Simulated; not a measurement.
# Calculations on BNH4S2

## 1. Relaxation

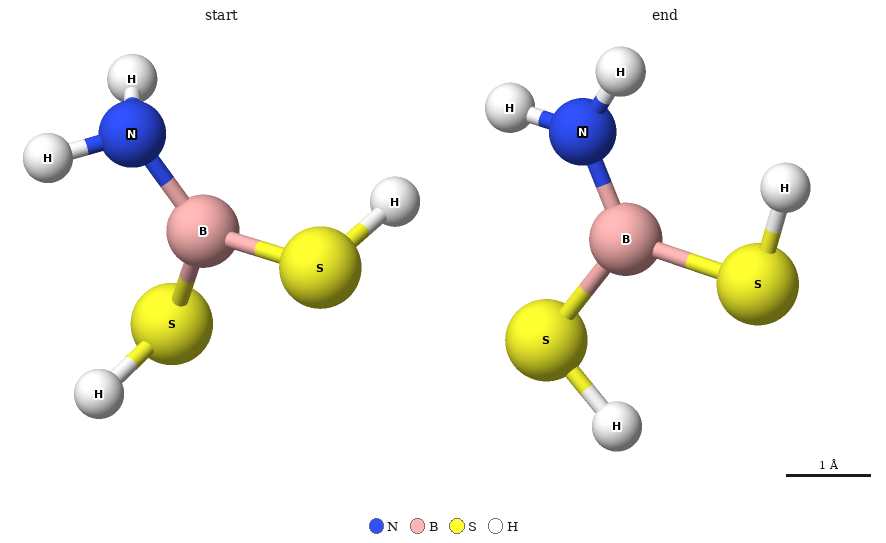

The structure of BNH4S2 before (left) and after (right) a relaxation, at one scale.

A ball-and-stick model, seen at a tilt.

The run was meant to prepare an end point of a later path (torsion) calculation, from a guessed geometry; whether the relaxed structure still is that end point isn't judged here.

All numbers below come from an electronic-structure code, RKS BHLYP-D4/def2-SVP. (no spin polarisation; force threshold 0.015 eV/Å; at most 40 steps)

What changed between the two?

Answer. Over 15 geometry steps the energy falls by 2.280 eV. Largest force component: 1.7 eV/Å at the start, 0.0057 eV/Å at the end. The atom that moves furthest after the best rigid fit is an H atom (1.87 Å). Largest moves by element: H 1.87 Å, S 0.88 Å, B 0.32 Å, N 0.28 Å. Some distances before and after: H–S 1.415 → 1.341 Å, B–N 1.458 → 1.394 Å, H–N 1.068 → 1.004 Å, B–S 1.852 → 1.828 Å. Among the angles between lasting bonds that change: B–N–H 110.9° → 123.6°, B–N–H 111.4° → 122.7°, H–N–H 106.0° → 113.7°. Among other motions, groups turn about B–S by about 90°, B–S by about 90°.

## 2. Relaxation

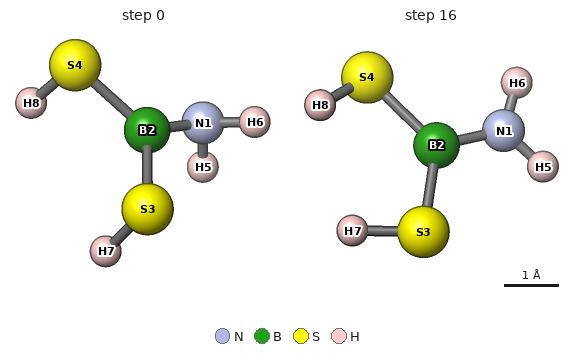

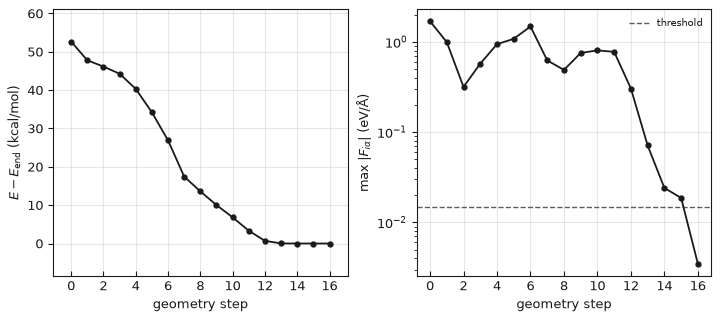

First and last geometry of a relaxation of BNH₄S₂, with the history of the run. A ball-and-stick model, seen at a tilt.

The run was meant to prepare an end point of a later path (torsion) calculation, from a guessed geometry; whether the relaxed structure still is that end point isn't judged here.

These are results of RKS BHLYP-D4/def2-SVP, not measurements.

Input file:
```yaml
crystal:
  periodic: [false, false, false]
  atoms:
    - { symbol: "N", position_ang: [-0.684, 1.0536, -0.305] }
    - { symbol: B, position_ang: [-0.0489, -0.221, 0.0074] }
    - { symbol: S, position_ang: [1.7373, -0.2412, 0.4945] }
    - { symbol: S, position_ang: [-0.9374, -1.8182, -0.0934] }
    - { symbol: H, position_ang: [-0.1882, 1.5375, -1.1078] }
    - { symbol: H, position_ang: [-0.6336, 1.7275, 0.5217] }
    - { symbol: H, position_ang: [2.2139, -0.3805, -0.8243] }
    - { symbol: H, position_ang: [-0.55088, -1.99868, -1.44276] }
basis:
  gaussian: { orbitals: def2-SVP }
hamiltonian:
  xc: { name: BHLYP }
  dispersion: d4
relax:
  f_tol: 0.015
  max_steps: 40
output:
  orbitals: {}
```

Launched with:
```bash
dft run input.yaml --threads 1 --pin off --max-ram 2048MiB --backend cpu --events-out ev --progress --plain --runs-dir out
```

Q: What do the curves and the structures tell?

A: It converged. After 16 geometry steps the energy has fallen by 52.7 kcal/mol. The largest force component goes from 1.7 to 0.0035 eV/Å. The atom that moves furthest after the best rigid fit is H5 (1.26 Å). Largest moves by element: H 1.26 Å, S 0.79 Å, B 0.44 Å, N 0.33 Å. Some distances before and after: S4–H8 1.415 → 1.337 Å, S3–H7 1.409 → 1.337 Å, N1–B2 1.458 → 1.393 Å, N1–H6 1.068 → 1.004 Å. Bond angles that change, for instance: B2–N1–H5 110.9° → 123.0°, H5–N1–H6 106.0° → 114.0°, B2–S4–H8 91.8° → 98.2°. Among other motions, groups turn about B2–S4 by about 100°, B2–S3 by about 75°. The run took 2.1 min on 1 thread of Intel(R) Xeon(R) Processor @ 2.50GHz (Skylake/Cascade Lake), with other jobs on the host, peak memory 0.18 GiB.

## 3. Path

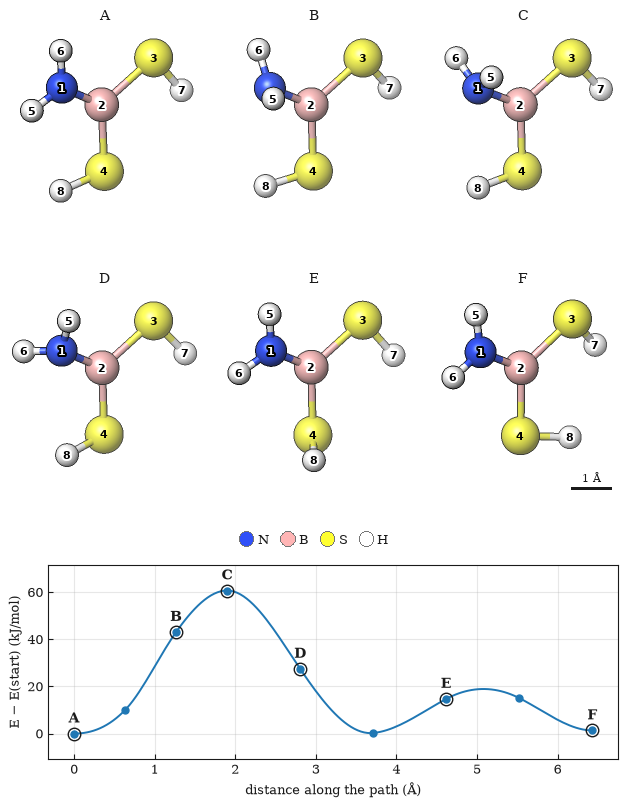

A search for the minimum-energy path of BNH4S2 by the nudged elastic band. Images are numbered from 0 (start) to 8 (end). Frames A to F are images 0, 2, 3, 4, 6, 8. A ball-and-stick model, seen at a tilt.

Computed with an electronic-structure code, RKS BHLYP-D4/def2-SVP.

The input:
```yaml
crystal:
  periodic: [false, false, false]
  atoms:
    - { symbol: "N", position_ang: [-0.561119, 1.094149, -0.008779] }
    - { symbol: B, position_ang: [0.225459, -0.056451, -0.011749] }
    - { symbol: S, position_ang: [2.043196, 0.130373, -0.042507] }
    - { symbol: S, position_ang: [-0.470489, -1.74314, 0.01275] }
    - { symbol: H, position_ang: [-1.563858, 1.080502, 0.003729] }
    - { symbol: H, position_ang: [-0.169304, 2.018764, -0.019457] }
    - { symbol: H, position_ang: [2.357947, -1.170858, -0.027346] }
    - { symbol: H, position_ang: [-1.769533, -1.410439, 0.03756] }
basis:
  gaussian: { orbitals: def2-SVP }
hamiltonian:
  xc: { name: BHLYP }
  dispersion: d4
neb:
  order_check: false
  images: 7
  f_tol: 0.05
  max_iterations: 36
  initial_path: idpp
  final_atoms:
    - { symbol: "N", position_ang: [-0.55347943, 1.34876786, -0.0452039] }
    - { symbol: B, position_ang: [-0.01763951, 0.06318169, -0.00889052] }
    - { symbol: S, position_ang: [1.79436101, -0.10404883, 0.17680686] }
    - { symbol: S, position_ang: [-1.17165782, -1.34898487, -0.14975936] }
    - { symbol: H, position_ang: [0.01319833, 2.17683639, -0.0711883] }
    - { symbol: H, position_ang: [-1.54084398, 1.529473, -0.04756883] }
    - { symbol: H, position_ang: [1.89895472, -1.40154296, -0.12977614] }
    - { symbol: H, position_ang: [-0.33059431, -2.32078228, 0.21978119] }
```

Run as
```bash
dft run input.yaml --threads 1 --pin off --max-ram 2048MiB --backend cpu --events-out ev --progress --plain --runs-dir out
```

What happens along the path, and what is the barrier?

The path has more than one stage, and so few images may leave a stage unresolved. No bond forms or breaks between the ends. Bond angles that change up to the highest image, for instance: B2–N1–H5 123.6° → 113.1°, B2–N1–H6 122.7° → 113.1°. The energy climbs by 60.7 kJ/mol to image 3 and then falls by 59.4 kJ/mol, so the end point sits at +1.3 kJ/mol. The profile has 2 maxima (images 3, 7) with a dip at image 5 (+0.3 kJ/mol), so the process runs in steps. The band converged in 14 iterations. The largest component of the band force went from 1.8 to 0.048 eV/Å. The climbing image converged on the top of the path. Its vibrational analysis gives one imaginary mode (425i cm⁻¹), as a transition state must have.
